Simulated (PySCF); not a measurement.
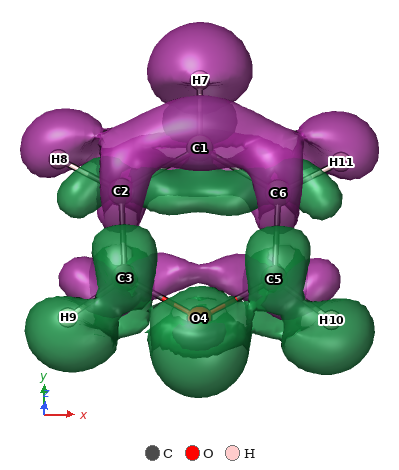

*C$_{5}$H$_{5}$O, charge +1, SMILES `c1cc[o+]cc1`. Change of the electron density in a uniform field of 0.41 V/Å, surfaces at ±0.003 e/Å³ (green: gain, purple: loss).*

Computed with PySCF, PBE0/def2-SVPD, geometry: GFN2-xTB. No frequency check shows the geometry to be a minimum.

Cartesian coordinates (Å):

```
C1       0.0017    1.3994    0.0000
C2      -1.2004    0.6918    0.0000
C3      -1.1414   -0.6868    0.0000
O4      -0.0016   -1.3281    0.0000
C5       1.1398   -0.6895    0.0000
C6       1.2021    0.6890    0.0000
H7       0.0030    2.4800    0.0000
H8      -2.1534    1.1976    0.0000
H9      -2.0129   -1.3317    0.0000
H10      2.0097   -1.3364    0.0000
H11      2.1562    1.1925    0.0000
```

### Along which Cartesian direction does the field point?

Along +y: electrons gather on the −y side, against the field.

### What dipole is induced, and what polarisability does it imply?

The induced dipole is 1.20 D (along the field); α along this axis, from the fields in both directions, is 59 bohr³ (8.7 Å³).

### Which atoms gain and lose the most charge?

Electrons gather most on O4 (Hirshfeld charge changes by −0.020 e) and leave C1 most (+0.020 e); 0.107 electrons are displaced in all.

Run time: 54 s on 1 thread of Arm Neoverse V1 (shared host), peak memory 0.74 GiB.
